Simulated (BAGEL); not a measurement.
# HF/def2-SVP (density fitting with cc-pvqz-jkfit) run of CH4ClFOSi (SMILES C[Si](O)(F)Cl)

What is the vertical ionisation energy of CH4ClFOSi at HF/def2-SVP (density fitting with cc-pvqz-jkfit)? 

The results are computed with BAGEL 1.2.2.

5 further runs of the same task are left out: 4 that didn't finish, 1 set aside as unsound or not needed.

**1. The molecule**

CH4ClFOSi: 9 atoms, total charge 0, spin state singlet. SMILES: `C[Si](O)(F)Cl`. Geometry: relaxed at PBE0-D4/def2-TZVP. This is one conformer, not always the lowest.

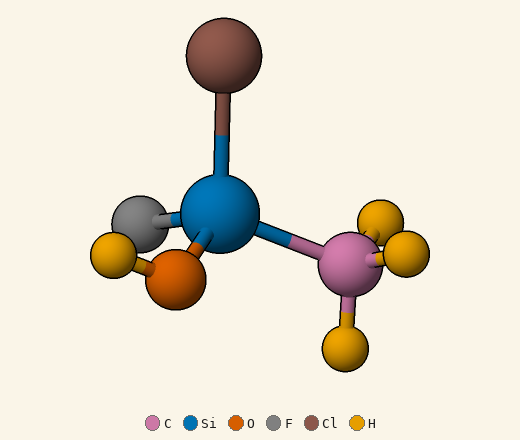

Viewed from a chosen angle; carbon pink, silicon blue, oxygen orange, fluorine grey, chlorine brown, hydrogen amber.

**2. A single-point energy at HF/def2-SVP (density fitting with cc-pvqz-jkfit)**

File job.json:

```json
{ "bagel" : [

{
  "title" : "molecule",
  "basis" : "svp",
  "df_basis" : "cc-pvqz-jkfit",
  "angstrom" : true,
  "geometry" : [
    { "atom" : "C", "xyz" : [      -1.142400,      -0.178600,       0.512200 ] },
    { "atom" : "Si", "xyz" : [       0.561300,       0.218400,      -0.038000 ] },
    { "atom" : "O", "xyz" : [       1.048100,      -0.886600,      -1.122500 ] },
    { "atom" : "F", "xyz" : [       1.553300,       0.230300,       1.206200 ] },
    { "atom" : "Cl", "xyz" : [       0.689400,       2.097500,      -0.845100 ] },
    { "atom" : "H", "xyz" : [      -1.833600,      -0.141900,      -0.331500 ] },
    { "atom" : "H", "xyz" : [      -1.476300,       0.534700,       1.267700 ] },
    { "atom" : "H", "xyz" : [      -1.171800,      -1.182300,       0.942400 ] },
    { "atom" : "H", "xyz" : [       1.860700,      -0.738000,      -1.608600 ] }
  ]
},

{
  "title" : "hf",
  "charge" : 0
},

{
  "title" : "print",
  "file" : "orbitals.molden",
  "orbitals" : true
}

]}
```

Command:

```
$ BAGEL_NUM_THREADS=1 BAGEL job.json > job.out
```

Output:

```text
* using 1 threads per process

  ===============================================================
  ===============================================================

  *** Geometry ***

  { "atom" : "C", "xyz" : [     -2.158823,     -0.337505,      0.967918 ] },
  { "atom" : "Si", "xyz" : [      1.060703,      0.412716,     -0.071810 ] },
  { "atom" : "O", "xyz" : [      1.980622,     -1.675431,     -2.121218 ] },
  { "atom" : "F", "xyz" : [      2.935312,      0.435204,      2.279388 ] },
  { "atom" : "Cl", "xyz" : [      1.302777,      3.963701,     -1.597008 ] },
  { "atom" : "H", "xyz" : [     -3.465002,     -0.268152,     -0.626444 ] },
  { "atom" : "H", "xyz" : [     -2.789803,      1.010437,      2.395606 ] },
  { "atom" : "H", "xyz" : [     -2.214381,     -2.234223,      1.780878 ] },
  { "atom" : "H", "xyz" : [      3.516213,     -1.394618,     -3.039813 ] },

  Number of auxiliary basis functions:      818

  Since a DF basis is specified, we compute 2- and 3-index integrals:
    o Being stored without compression. Storage requirement is 0.063 GB

  Number of basis functions:       98
  Number of electrons      :       58

    * METHOD: MOLECULE                             1.06

  *** RHF ***

  === Nuclear Repulsion ===
   314.0420080391

      * DIIS with orbital gradients will be used.

  === RHF iteration (svp) ===
      0       -962.45466370          0.01870198           0.25
      1       -962.63428270          0.01103378           0.27
      2       -962.71216736          0.00119308           0.27
      3       -962.71336652          0.00039796           0.24
      4       -962.71348986          0.00005292           0.23
      5       -962.71349290          0.00001305           0.23
      6       -962.71349309          0.00000648           0.23
      7       -962.71349313          0.00000118           0.23
      8       -962.71349313          0.00000035           0.23
      9       -962.71349313          0.00000012           0.24
     10       -962.71349313          0.00000005           0.23
     11       -962.71349313          0.00000002           0.23
     12       -962.71349313          0.00000000           0.23
    * SCF iteration converged.

    * Permanent dipole moment:
           (    0.202029,     0.297509,     0.282165) a.u.

    * METHOD: HF                                   3.63

    * METHOD: PRINT                                0.02

  ===============================================================
```

It took 5.1 s on 1 thread of Intel Xeon Platinum 8259CL at 2.50GHz (Skylake/Cascade Lake), shared host; peak memory 0.22 GiB.

**3. The doublet cation, same level**

File calc.json:

```json
{ "bagel" : [

{
  "title" : "molecule",
  "basis" : "svp",
  "df_basis" : "cc-pvqz-jkfit",
  "angstrom" : true,
  "geometry" : [
    { "atom" : "C", "xyz" : [   -1.142400,   -0.178600,    0.512200 ] },
    { "atom" : "Si", "xyz" : [    0.561300,    0.218400,   -0.038000 ] },
    { "atom" : "O", "xyz" : [    1.048100,   -0.886600,   -1.122500 ] },
    { "atom" : "F", "xyz" : [    1.553300,    0.230300,    1.206200 ] },
    { "atom" : "Cl", "xyz" : [    0.689400,    2.097500,   -0.845100 ] },
    { "atom" : "H", "xyz" : [   -1.833600,   -0.141900,   -0.331500 ] },
    { "atom" : "H", "xyz" : [   -1.476300,    0.534700,    1.267700 ] },
    { "atom" : "H", "xyz" : [   -1.171800,   -1.182300,    0.942400 ] },
    { "atom" : "H", "xyz" : [    1.860700,   -0.738000,   -1.608600 ] }
  ]
},
{
  "title" : "uhf",
  "charge" : 1,
  "nopen" : 1
},
{
  "title" : "print",
  "file" : "orbitals.molden",
  "orbitals" : true
}

]}
```

Command:

```
$ BAGEL_NUM_THREADS=1 BAGEL calc.json > calc.out
```

Output:

```text
* using 1 threads per process

  ===============================================================
  ===============================================================

  *** Geometry ***

  { "atom" : "C", "xyz" : [     -2.158823,     -0.337505,      0.967918 ] },
  { "atom" : "Si", "xyz" : [      1.060703,      0.412716,     -0.071810 ] },
  { "atom" : "O", "xyz" : [      1.980622,     -1.675431,     -2.121218 ] },
  { "atom" : "F", "xyz" : [      2.935312,      0.435204,      2.279388 ] },
  { "atom" : "Cl", "xyz" : [      1.302777,      3.963701,     -1.597008 ] },
  { "atom" : "H", "xyz" : [     -3.465002,     -0.268152,     -0.626444 ] },
  { "atom" : "H", "xyz" : [     -2.789803,      1.010437,      2.395606 ] },
  { "atom" : "H", "xyz" : [     -2.214381,     -2.234223,      1.780878 ] },
  { "atom" : "H", "xyz" : [      3.516213,     -1.394618,     -3.039813 ] },

  Number of auxiliary basis functions:      818

  Since a DF basis is specified, we compute 2- and 3-index integrals:
    o Being stored without compression. Storage requirement is 0.063 GB

  Number of basis functions:       98
  Number of electrons      :       58

    * METHOD: MOLECULE                             1.09

  *** Open-shell HF ***

  === Nuclear Repulsion ===
   314.0420080391

      * DIIS with orbital gradients will be used.

  === UHF iteration (svp) ===
      0       -962.00571193          0.03807830           0.47
      1       -962.18976120          0.02453841           0.47
      2       -962.25265916          0.01547491           0.48
      3       -962.29264965          0.00121101           0.45
      4       -962.29427099          0.00075001           0.47
      5       -962.29534622          0.00063448           0.46
      6       -962.29660151          0.00045051           0.46
      7       -962.29749041          0.00032678           0.46
      8       -962.29793547          0.00026040           0.47
      9       -962.29831196          0.00018751           0.46
     10       -962.29853777          0.00014299           0.48
     11       -962.29861317          0.00006405           0.46
     12       -962.29863361          0.00003626           0.46
     13       -962.29863826          0.00001246           0.46
     14       -962.29863968          0.00000512           0.50
     15       -962.29864008          0.00000298           0.50
     16       -962.29864019          0.00000225           0.50
     17       -962.29864022          0.00000192           0.49
     18       -962.29864024          0.00000175           0.51
     19       -962.29864026          0.00000168           0.46
     20       -962.29864027          0.00000166           0.49
     21       -962.29864029          0.00000164           0.50
     22       -962.29864031          0.00000162           0.47
     23       -962.29864037          0.00000158           0.46
     24       -962.29864044          0.00000153           0.46
     25       -962.29864052          0.00000149           0.46
     26       -962.29864060          0.00000144           0.48
[... 40 lines of this table left out ...]
     67       -962.29864134          0.00000002           0.46
     68       -962.29864134          0.00000002           0.48
     69       -962.29864134          0.00000002           0.46
     70       -962.29864134          0.00000002           0.50
     71       -962.29864134          0.00000002           0.48
     72       -962.29864134          0.00000002           0.47
     73       -962.29864134          0.00000002           0.46
     74       -962.29864134          0.00000002           0.48
     75       -962.29864134          0.00000002           0.48
     76       -962.29864134          0.00000001           0.48
     77       -962.29864134          0.00000001           0.47
     78       -962.29864134          0.00000001           0.47
     79       -962.29864134          0.00000001           0.46
    * SCF iteration converged.

    * S^2 (UHF) is 0.7583

    * Permanent dipole moment:
           (    0.287486,    -1.402413,     1.045202) a.u.

    * METHOD: UHF                                 38.29

    * METHOD: PRINT                                0.03

  ===============================================================
```

Wall time 40 s (1 thread of Intel Xeon Platinum 8259CL at 2.50GHz (Skylake/Cascade Lake), shared host); peak memory 0.22 GiB.

**4. What came out**

Level: HF/def2-SVP (density fitting with cc-pvqz-jkfit).

| quantity | value |
| --- | --- |
| singlet CH4ClFOSi: total energy | -962.71349 Eh |
| singlet CH4ClFOSi: dipole moment | 1.16 D |
| singlet CH4ClFOSi: HOMO energy | -12.63 eV |
| singlet CH4ClFOSi: LUMO energy | 4.38 eV |
| singlet CH4ClFOSi: HOMO–LUMO gap | 17.01 eV |
| doublet cation: total energy | -962.29864 Eh |
| doublet cation: ⟨S²⟩ | 0.758 |
| vertical ionisation energy (to the doublet cation) | 11.289 eV |

**Reading.** Removing an electron at fixed nuclei costs 11.29 eV (260 kcal/mol). The negative HOMO energy of the first species, 12.63 eV, lies 1.35 eV above that difference.
